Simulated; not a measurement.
# Run report: GaH3Cl2, molecular dynamics (part 2 of 4)

GaH3Cl2; RKS PBE-D4/def2-SVP. It belongs to a series of runs on one base structure; here: dynamics from the highest image of the converged band.

Geometry of the input (Å):
```
Ga 0.1217  -0.2389  -0.0758
H  0.1113  0.2735  1.5463
Cl 2.1012  -0.0149  -0.9043
H  -1.2099  -0.1545  -0.8787
Cl 0.1012  -2.3178  1.3273
H  0.1074  -0.8594  1.7592
```

Log, continued
```
md step   111: t =    55.50 fs  T =   440.6 K  F+E_penalty+E_count = -77440.47923745 eV  E_kin = 0.227820 eV  conserved = -77440.25141722 eV  (24 SCF iters, 3 dispersion substeps)
md step   112: t =    56.00 fs  T =   436.1 K  F+E_penalty+E_count = -77440.47689670 eV  E_kin = 0.225496 eV  conserved = -77440.25140116 eV  (24 SCF iters, 3 dispersion substeps)
md step   113: t =    56.50 fs  T =   432.7 K  F+E_penalty+E_count = -77440.47512509 eV  E_kin = 0.223735 eV  conserved = -77440.25138988 eV  (24 SCF iters, 3 dispersion substeps)
md step   114: t =    57.00 fs  T =   430.7 K  F+E_penalty+E_count = -77440.47407866 eV  E_kin = 0.222691 eV  conserved = -77440.25138755 eV  (24 SCF iters, 3 dispersion substeps)
md step   115: t =    57.50 fs  T =   430.1 K  F+E_penalty+E_count = -77440.47377897 eV  E_kin = 0.222382 eV  conserved = -77440.25139698 eV  (24 SCF iters, 3 dispersion substeps)
md step   116: t =    58.00 fs  T =   430.6 K  F+E_penalty+E_count = -77440.47407015 eV  E_kin = 0.222652 eV  conserved = -77440.25141807 eV  (24 SCF iters, 3 dispersion substeps)
md step   117: t =    58.50 fs  T =   431.6 K  F+E_penalty+E_count = -77440.47462066 eV  E_kin = 0.223173 eV  conserved = -77440.25144752 eV  (25 SCF iters, 3 dispersion substeps)
md step   118: t =    59.00 fs  T =   432.3 K  F+E_penalty+E_count = -77440.47497774 eV  E_kin = 0.223499 eV  conserved = -77440.25147862 eV  (24 SCF iters, 3 dispersion substeps)
md step   119: t =    59.50 fs  T =   431.6 K  F+E_penalty+E_count = -77440.47466641 eV  E_kin = 0.223162 eV  conserved = -77440.25150416 eV  (24 SCF iters, 3 dispersion substeps)
md step   120: t =    60.00 fs  T =   428.9 K  F+E_penalty+E_count = -77440.47330144 eV  E_kin = 0.221784 eV  conserved = -77440.25151784 eV  (24 SCF iters, 3 dispersion substeps)
md step   121: t =    60.50 fs  T =   423.9 K  F+E_penalty+E_count = -77440.47068244 eV  E_kin = 0.219166 eV  conserved = -77440.25151693 eV  (24 SCF iters, 3 dispersion substeps)
md step   122: t =    61.00 fs  T =   416.5 K  F+E_penalty+E_count = -77440.46684259 eV  E_kin = 0.215341 eV  conserved = -77440.25150144 eV  (24 SCF iters, 3 dispersion substeps)
md step   123: t =    61.50 fs  T =   407.3 K  F+E_penalty+E_count = -77440.46204572 eV  E_kin = 0.210571 eV  conserved = -77440.25147456 eV  (24 SCF iters, 3 dispersion substeps)
md step   124: t =    62.00 fs  T =   397.1 K  F+E_penalty+E_count = -77440.45673435 eV  E_kin = 0.205293 eV  conserved = -77440.25144149 eV  (24 SCF iters, 3 dispersion substeps)
md step   125: t =    62.50 fs  T =   386.9 K  F+E_penalty+E_count = -77440.45144734 eV  E_kin = 0.200038 eV  conserved = -77440.25140943 eV  (24 SCF iters, 3 dispersion substeps)
md step   126: t =    63.00 fs  T =   377.8 K  F+E_penalty+E_count = -77440.44671953 eV  E_kin = 0.195338 eV  conserved = -77440.25138171 eV  (24 SCF iters, 3 dispersion substeps)
md step   127: t =    63.50 fs  T =   370.6 K  F+E_penalty+E_count = -77440.44299879 eV  E_kin = 0.191635 eV  conserved = -77440.25136385 eV  (24 SCF iters, 3 dispersion substeps)
md step   128: t =    64.00 fs  T =   366.0 K  F+E_penalty+E_count = -77440.44057111 eV  E_kin = 0.189213 eV  conserved = -77440.25135834 eV  (24 SCF iters, 3 dispersion substeps)
md step   129: t =    64.50 fs  T =   363.9 K  F+E_penalty+E_count = -77440.43952111 eV  E_kin = 0.188155 eV  conserved = -77440.25136568 eV  (24 SCF iters, 3 dispersion substeps)
md step   130: t =    65.00 fs  T =   364.3 K  F+E_penalty+E_count = -77440.43972538 eV  E_kin = 0.188341 eV  conserved = -77440.25138410 eV  (24 SCF iters, 3 dispersion substeps)
md step   131: t =    65.50 fs  T =   366.5 K  F+E_penalty+E_count = -77440.44088057 eV  E_kin = 0.189472 eV  conserved = -77440.25140883 eV  (24 SCF iters, 3 dispersion substeps)
md step   132: t =    66.00 fs  T =   369.7 K  F+E_penalty+E_count = -77440.44256832 eV  E_kin = 0.191131 eV  conserved = -77440.25143709 eV  (24 SCF iters, 3 dispersion substeps)
md step   133: t =    66.50 fs  T =   373.0 K  F+E_penalty+E_count = -77440.44432985 eV  E_kin = 0.192867 eV  conserved = -77440.25146239 eV  (24 SCF iters, 3 dispersion substeps)
md step   134: t =    67.00 fs  T =   375.7 K  F+E_penalty+E_count = -77440.44575553 eV  E_kin = 0.194275 eV  conserved = -77440.25148038 eV  (24 SCF iters, 3 dispersion substeps)
md step   135: t =    67.50 fs  T =   377.3 K  F+E_penalty+E_count = -77440.44655218 eV  E_kin = 0.195063 eV  conserved = -77440.25148894 eV  (24 SCF iters, 3 dispersion substeps)
md step   136: t =    68.00 fs  T =   377.3 K  F+E_penalty+E_count = -77440.44657657 eV  E_kin = 0.195088 eV  conserved = -77440.25148869 eV  (24 SCF iters, 3 dispersion substeps)
md step   137: t =    68.50 fs  T =   375.9 K  F+E_penalty+E_count = -77440.44582564 eV  E_kin = 0.194343 eV  conserved = -77440.25148253 eV  (24 SCF iters, 3 dispersion substeps)
md step   138: t =    69.00 fs  T =   373.1 K  F+E_penalty+E_count = -77440.44439142 eV  E_kin = 0.192917 eV  conserved = -77440.25147464 eV  (25 SCF iters, 3 dispersion substeps)
md step   139: t =    69.50 fs  T =   369.3 K  F+E_penalty+E_count = -77440.44240007 eV  E_kin = 0.190933 eV  conserved = -77440.25146755 eV  (24 SCF iters, 3 dispersion substeps)
md step   140: t =    70.00 fs  T =   364.6 K  F+E_penalty+E_count = -77440.43996686 eV  E_kin = 0.188504 eV  conserved = -77440.25146261 eV  (24 SCF iters, 3 dispersion substeps)
md step   141: t =    70.50 fs  T =   359.2 K  F+E_penalty+E_count = -77440.43718004 eV  E_kin = 0.185722 eV  conserved = -77440.25145808 eV  (24 SCF iters, 3 dispersion substeps)
md step   142: t =    71.00 fs  T =   353.3 K  F+E_penalty+E_count = -77440.43412205 eV  E_kin = 0.182671 eV  conserved = -77440.25145155 eV  (24 SCF iters, 3 dispersion substeps)
md step   143: t =    71.50 fs  T =   347.1 K  F+E_penalty+E_count = -77440.43090669 eV  E_kin = 0.179466 eV  conserved = -77440.25144099 eV  (24 SCF iters, 3 dispersion substeps)
md step   144: t =    72.00 fs  T =   340.9 K  F+E_penalty+E_count = -77440.42770973 eV  E_kin = 0.176284 eV  conserved = -77440.25142616 eV  (24 SCF iters, 3 dispersion substeps)
md step   145: t =    72.50 fs  T =   335.3 K  F+E_penalty+E_count = -77440.42477235 eV  E_kin = 0.173363 eV  conserved = -77440.25140902 eV  (24 SCF iters, 3 dispersion substeps)
md step   146: t =    73.00 fs  T =   330.7 K  F+E_penalty+E_count = -77440.42237130 eV  E_kin = 0.170978 eV  conserved = -77440.25139313 eV  (25 SCF iters, 3 dispersion substeps)
md step   147: t =    73.50 fs  T =   327.6 K  F+E_penalty+E_count = -77440.42076430 eV  E_kin = 0.169382 eV  conserved = -77440.25138222 eV  (25 SCF iters, 3 dispersion substeps)
md step   148: t =    74.00 fs  T =   326.4 K  F+E_penalty+E_count = -77440.42012915 eV  E_kin = 0.168750 eV  conserved = -77440.25137949 eV  (24 SCF iters, 3 dispersion substeps)
md step   149: t =    74.50 fs  T =   327.1 K  F+E_penalty+E_count = -77440.42051308 eV  E_kin = 0.169127 eV  conserved = -77440.25138654 eV  (24 SCF iters, 3 dispersion substeps)
md step   150: t =    75.00 fs  T =   329.6 K  F+E_penalty+E_count = -77440.42180632 eV  E_kin = 0.170403 eV  conserved = -77440.25140344 eV  (24 SCF iters, 3 dispersion substeps)
md step   151: t =    75.50 fs  T =   333.3 K  F+E_penalty+E_count = -77440.42374311 eV  E_kin = 0.172315 eV  conserved = -77440.25142768 eV  (25 SCF iters, 3 dispersion substeps)
md step   152: t =    76.00 fs  T =   337.5 K  F+E_penalty+E_count = -77440.42593361 eV  E_kin = 0.174478 eV  conserved = -77440.25145609 eV  (25 SCF iters, 3 dispersion substeps)
md step   153: t =    76.50 fs  T =   341.2 K  F+E_penalty+E_count = -77440.42791753 eV  E_kin = 0.176433 eV  conserved = -77440.25148451 eV  (25 SCF iters, 3 dispersion substeps)
md step   154: t =    77.00 fs  T =   343.7 K  F+E_penalty+E_count = -77440.42923524 eV  E_kin = 0.177728 eV  conserved = -77440.25150763 eV  (25 SCF iters, 3 dispersion substeps)
md step   155: t =    77.50 fs  T =   344.2 K  F+E_penalty+E_count = -77440.42950937 eV  E_kin = 0.177989 eV  conserved = -77440.25152079 eV  (25 SCF iters, 3 dispersion substeps)
md step   156: t =    78.00 fs  T =   342.3 K  F+E_penalty+E_count = -77440.42852151 eV  E_kin = 0.177001 eV  conserved = -77440.25152016 eV  (25 SCF iters, 3 dispersion substeps)
md step   157: t =    78.50 fs  T =   338.0 K  F+E_penalty+E_count = -77440.42627185 eV  E_kin = 0.174767 eV  conserved = -77440.25150443 eV  (24 SCF iters, 3 dispersion substeps)
md step   158: t =    79.00 fs  T =   331.7 K  F+E_penalty+E_count = -77440.42300195 eV  E_kin = 0.171527 eV  conserved = -77440.25147506 eV  (24 SCF iters, 3 dispersion substeps)
md step   159: t =    79.50 fs  T =   324.4 K  F+E_penalty+E_count = -77440.41916914 eV  E_kin = 0.167732 eV  conserved = -77440.25143697 eV  (25 SCF iters, 3 dispersion substeps)
md step   160: t =    80.00 fs  T =   317.1 K  F+E_penalty+E_count = -77440.41536772 eV  E_kin = 0.163970 eV  conserved = -77440.25139784 eV  (24 SCF iters, 3 dispersion substeps)
md step   161: t =    80.50 fs  T =   311.1 K  F+E_penalty+E_count = -77440.41220957 eV  E_kin = 0.160843 eV  conserved = -77440.25136607 eV  (24 SCF iters, 3 dispersion substeps)
md step   162: t =    81.00 fs  T =   307.2 K  F+E_penalty+E_count = -77440.41019339 eV  E_kin = 0.158845 eV  conserved = -77440.25134830 eV  (24 SCF iters, 3 dispersion substeps)
md step   163: t =    81.50 fs  T =   306.1 K  F+E_penalty+E_count = -77440.40959997 eV  E_kin = 0.158252 eV  conserved = -77440.25134775 eV  (24 SCF iters, 3 dispersion substeps)
md step   164: t =    82.00 fs  T =   307.7 K  F+E_penalty+E_count = -77440.41044275 eV  E_kin = 0.159080 eV  conserved = -77440.25136315 eV  (24 SCF iters, 3 dispersion substeps)
md step   165: t =    82.50 fs  T =   311.6 K  F+E_penalty+E_count = -77440.41248676 eV  E_kin = 0.161097 eV  conserved = -77440.25138967 eV  (25 SCF iters, 3 dispersion substeps)
md step   166: t =    83.00 fs  T =   317.0 K  F+E_penalty+E_count = -77440.41532359 eV  E_kin = 0.163903 eV  conserved = -77440.25142070 eV  (25 SCF iters, 3 dispersion substeps)
md step   167: t =    83.50 fs  T =   323.0 K  F+E_penalty+E_count = -77440.41847445 eV  E_kin = 0.167025 eV  conserved = -77440.25144991 eV  (25 SCF iters, 3 dispersion substeps)
md step   168: t =    84.00 fs  T =   328.8 K  F+E_penalty+E_count = -77440.42148976 eV  E_kin = 0.170017 eV  conserved = -77440.25147267 eV  (24 SCF iters, 3 dispersion substeps)
md step   169: t =    84.50 fs  T =   333.7 K  F+E_penalty+E_count = -77440.42402219 eV  E_kin = 0.172536 eV  conserved = -77440.25148667 eV  (24 SCF iters, 3 dispersion substeps)
md step   170: t =    85.00 fs  T =   337.3 K  F+E_penalty+E_count = -77440.42586405 eV  E_kin = 0.174372 eV  conserved = -77440.25149160 eV  (24 SCF iters, 3 dispersion substeps)
md step   171: t =    85.50 fs  T =   339.4 K  F+E_penalty+E_count = -77440.42695191 eV  E_kin = 0.175463 eV  conserved = -77440.25148859 eV  (24 SCF iters, 3 dispersion substeps)
md step   172: t =    86.00 fs  T =   340.1 K  F+E_penalty+E_count = -77440.42734752 eV  E_kin = 0.175868 eV  conserved = -77440.25147938 eV  (24 SCF iters, 3 dispersion substeps)
md step   173: t =    86.50 fs  T =   339.9 K  F+E_penalty+E_count = -77440.42720654 eV  E_kin = 0.175740 eV  conserved = -77440.25146685 eV  (24 SCF iters, 3 dispersion substeps)
md step   174: t =    87.00 fs  T =   339.0 K  F+E_penalty+E_count = -77440.42673883 eV  E_kin = 0.175286 eV  conserved = -77440.25145263 eV  (24 SCF iters, 3 dispersion substeps)
md step   175: t =    87.50 fs  T =   338.0 K  F+E_penalty+E_count = -77440.42617318 eV  E_kin = 0.174734 eV  conserved = -77440.25143897 eV  (24 SCF iters, 3 dispersion substeps)
md step   176: t =    88.00 fs  T =   337.1 K  F+E_penalty+E_count = -77440.42572406 eV  E_kin = 0.174296 eV  conserved = -77440.25142761 eV  (24 SCF iters, 3 dispersion substeps)
md step   177: t =    88.50 fs  T =   336.8 K  F+E_penalty+E_count = -77440.42556758 eV  E_kin = 0.174149 eV  conserved = -77440.25141877 eV  (24 SCF iters, 3 dispersion substeps)
md step   178: t =    89.00 fs  T =   337.3 K  F+E_penalty+E_count = -77440.42583254 eV  E_kin = 0.174420 eV  conserved = -77440.25141261 eV  (24 SCF iters, 3 dispersion substeps)
md step   179: t =    89.50 fs  T =   338.8 K  F+E_penalty+E_count = -77440.42660317 eV  E_kin = 0.175195 eV  conserved = -77440.25140821 eV  (24 SCF iters, 3 dispersion substeps)
md step   180: t =    90.00 fs  T =   341.4 K  F+E_penalty+E_count = -77440.42793380 eV  E_kin = 0.176529 eV  conserved = -77440.25140456 eV  (25 SCF iters, 3 dispersion substeps)
md step   181: t =    90.50 fs  T =   345.2 K  F+E_penalty+E_count = -77440.42986479 eV  E_kin = 0.178463 eV  conserved = -77440.25140146 eV  (24 SCF iters, 3 dispersion substeps)
md step   182: t =    91.00 fs  T =   350.1 K  F+E_penalty+E_count = -77440.43242673 eV  E_kin = 0.181027 eV  conserved = -77440.25139988 eV  (24 SCF iters, 3 dispersion substeps)
md step   183: t =    91.50 fs  T =   356.3 K  F+E_penalty+E_count = -77440.43562458 eV  E_kin = 0.184222 eV  conserved = -77440.25140217 eV  (24 SCF iters, 3 dispersion substeps)
md step   184: t =    92.00 fs  T =   363.6 K  F+E_penalty+E_count = -77440.43940142 eV  E_kin = 0.187990 eV  conserved = -77440.25141117 eV  (24 SCF iters, 3 dispersion substeps)
md step   185: t =    92.50 fs  T =   371.7 K  F+E_penalty+E_count = -77440.44359666 eV  E_kin = 0.192168 eV  conserved = -77440.25142876 eV  (24 SCF iters, 3 dispersion substeps)
md step   186: t =    93.00 fs  T =   380.0 K  F+E_penalty+E_count = -77440.44792123 eV  E_kin = 0.196468 eV  conserved = -77440.25145341 eV  (24 SCF iters, 3 dispersion substeps)
md step   187: t =    93.50 fs  T =   387.8 K  F+E_penalty+E_count = -77440.45197619 eV  E_kin = 0.200494 eV  conserved = -77440.25148217 eV  (24 SCF iters, 3 dispersion substeps)
md step   188: t =    94.00 fs  T =   394.2 K  F+E_penalty+E_count = -77440.45531252 eV  E_kin = 0.203804 eV  conserved = -77440.25150830 eV  (24 SCF iters, 3 dispersion substeps)
md step   189: t =    94.50 fs  T =   398.4 K  F+E_penalty+E_count = -77440.45752965 eV  E_kin = 0.206004 eV  conserved = -77440.25152533 eV  (24 SCF iters, 3 dispersion substeps)
md step   190: t =    95.00 fs  T =   400.1 K  F+E_penalty+E_count = -77440.45837539 eV  E_kin = 0.206847 eV  conserved = -77440.25152859 eV  (24 SCF iters, 3 dispersion substeps)
md step   191: t =    95.50 fs  T =   399.0 K  F+E_penalty+E_count = -77440.45781869 eV  E_kin = 0.206302 eV  conserved = -77440.25151644 eV  (24 SCF iters, 3 dispersion substeps)
md step   192: t =    96.00 fs  T =   395.7 K  F+E_penalty+E_count = -77440.45607324 eV  E_kin = 0.204582 eV  conserved = -77440.25149085 eV  (24 SCF iters, 3 dispersion substeps)
md step   193: t =    96.50 fs  T =   390.9 K  F+E_penalty+E_count = -77440.45356567 eV  E_kin = 0.202109 eV  conserved = -77440.25145651 eV  (23 SCF iters, 3 dispersion substeps)
md step   194: t =    97.00 fs  T =   385.7 K  F+E_penalty+E_count = -77440.45085927 eV  E_kin = 0.199440 eV  conserved = -77440.25141977 eV  (24 SCF iters, 3 dispersion substeps)
md step   195: t =    97.50 fs  T =   381.3 K  F+E_penalty+E_count = -77440.44855178 eV  E_kin = 0.197164 eV  conserved = -77440.25138747 eV  (24 SCF iters, 3 dispersion substeps)
md step   196: t =    98.00 fs  T =   378.7 K  F+E_penalty+E_count = -77440.44716933 eV  E_kin = 0.195803 eV  conserved = -77440.25136639 eV  (24 SCF iters, 3 dispersion substeps)
md step   197: t =    98.50 fs  T =   378.5 K  F+E_penalty+E_count = -77440.44707019 eV  E_kin = 0.195712 eV  conserved = -77440.25135790 eV  (24 SCF iters, 3 dispersion substeps)
md step   198: t =    99.00 fs  T =   381.1 K  F+E_penalty+E_count = -77440.44838833 eV  E_kin = 0.197025 eV  conserved = -77440.25136338 eV  (24 SCF iters, 3 dispersion substeps)
md step   199: t =    99.50 fs  T =   386.1 K  F+E_penalty+E_count = -77440.45101082 eV  E_kin = 0.199627 eV  conserved = -77440.25138422 eV  (24 SCF iters, 3 dispersion substeps)
these checks for a lower state are left out or cut short: starts, cluster_reference, orbital_swaps, neighbouring_geometries, increment
919 factors; their error is unknown
mean field evaluation 1248: about -77440.3774 eV, gradient 5.3e-1 eV
mean field -77440.33345130 eV, -2845.8797633921 hartree, gradient 2.2e-5 eV, S^2 0.000000; 0 other end points of the search recorded, 0 dependent functions left out
the calculation of the forces begins
reference -77440.33348941 eV, -2845.8797647925 hartree; 34, 34 occupied and 49, 49 virtual orbitals, 919 factors
919 factors; their error is unknown
mean field -77440.33345130 eV, -2845.8797633921 hartree, gradient 2.2e-5 eV, S^2 0.000000; 1 other end points of the search recorded, 0 dependent functions left out
the calculation of the forces begins
reference -77440.33348941 eV, -2845.8797647925 hartree; 34, 34 occupied and 49, 49 virtual orbitals, 919 factors
md step   200: t =   100.00 fs  T =   393.0 K  F+E_penalty+E_count = -77440.45459190 eV  E_kin = 0.203177 eV  conserved = -77440.25141528 eV  (25 SCF iters, 3 dispersion substeps)
```

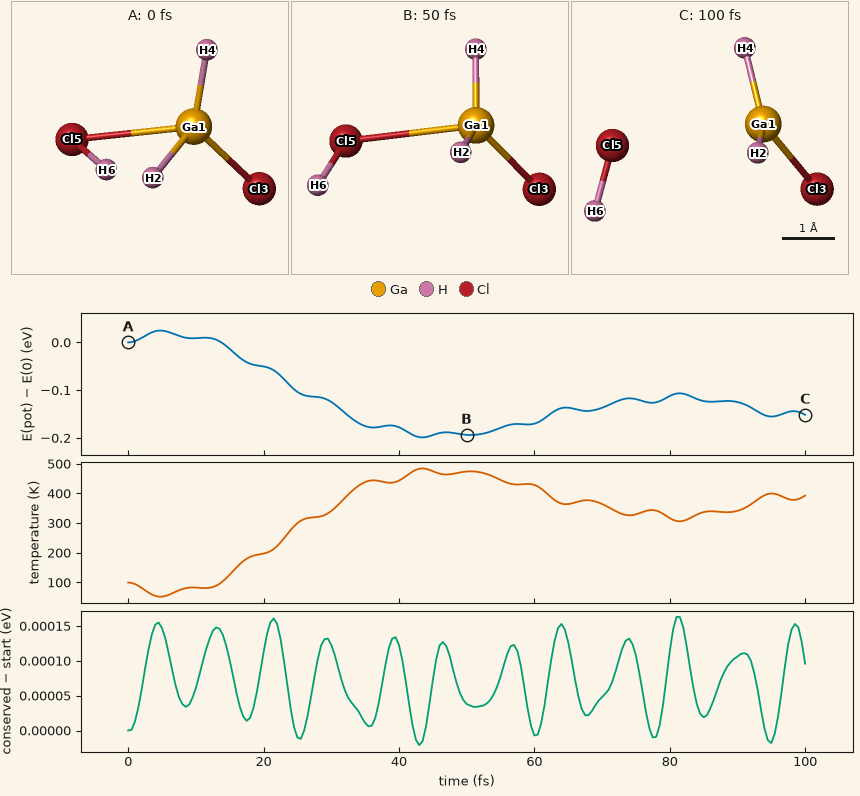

**Figure 1.** Frames of the molecular dynamics (ball-and-stick, seen at a tilt) above the curves, on which the letters mark them. The trajectory kept here has 201 frames over 100 fs. The temperature starts at 100 K, ranges from 52 to 484 K and averages 376 K over the second half. The potential energy ends 0.151 eV below its first value. The conserved quantity stays within 0.00018 eV. After an unweighted best fit of the last frame on the first, the root-mean-square displacement is 0.99 Å, and H6 has moved furthest (1.84 Å).

```
Total energy: -77440.45463001 eV, -2845.8842166275 hartree
Atom 0 at     0.080005    -0.002114    -0.198560 Å, force    -0.534571    -0.638948    -0.373185 eV/Å
Atom 1 at    -0.234414     1.104114     0.833988 Å, force    -0.033524     0.220172     0.321726 eV/Å
Atom 2 at     2.129481    -0.085453    -0.875529 Å, force     0.275194    -0.019518    -0.063488 eV/Å
Atom 3 at    -0.952986    -0.939045    -0.995997 Å, force     0.309017     0.260305     0.202945 eV/Å
Atom 4 at     0.130096    -2.663724     1.543646 Å, force     0.250989     0.118299     0.225399 eV/Å
Atom 5 at     1.070878    -2.639791     2.459956 Å, force    -0.267104     0.059691    -0.313397 eV/Å
Dipole moment:    -0.116027    -0.195934     0.481930 e Å
```

Trajectory as extended XYZ (Å, eV, eV/Å), 68 of the 201 frames kept, from step=0 to step=200
```
6
Properties=species:S:1:pos:R:3:forces:R:3 step=0 time_fs=0.0 energy=-77440.30322 temperature=100.0
Ga    0.1217   -0.2389   -0.0758   -0.0177  -0.0086   0.0121
H     0.1113    0.2735    1.5463   -0.0020   0.0005  -0.0047
Cl    2.1012   -0.0149   -0.9043    0.0068   0.0012  -0.0028
H    -1.2099   -0.1545   -0.8787    0.0090  -0.0015   0.0016
Cl    0.1012   -2.3178    1.3273   -0.0036   0.0058  -0.0088
H     0.1074   -0.8594    1.7592    0.0075   0.0026   0.0025
6
Properties=species:S:1:pos:R:3:forces:R:3 step=3 time_fs=1.5 energy=-77440.29750 temperature=89.0
Ga    0.1213   -0.2389   -0.0756    0.2514   0.1683   0.1873
H     0.1170    0.2912    1.5409   -0.0267  -0.0728  -0.1128
Cl    2.1017   -0.0152   -0.9043    0.0028  -0.0175  -0.0190
H    -1.1976   -0.1632   -0.8599   -0.2543  -0.0102  -0.1916
Cl    0.1015   -2.3172    1.3271   -0.0210  -0.1127   0.0034
H     0.0925   -0.8856    1.7437    0.0479   0.0449   0.1327
```

Cost: the PBE-D4/def2-SVP dynamics run behind this (6 atoms in its input) took 7.2 min (wall time) on one thread of Arm Neoverse V1, with a peak memory of 0.12 GiB. Launch command: `dft run input.yaml --threads 1 --pin off --max-ram 2048MiB --backend cpu --events-out ev --progress --plain --runs-dir out`. The host was shared, so the time is rough. The program was a development build.
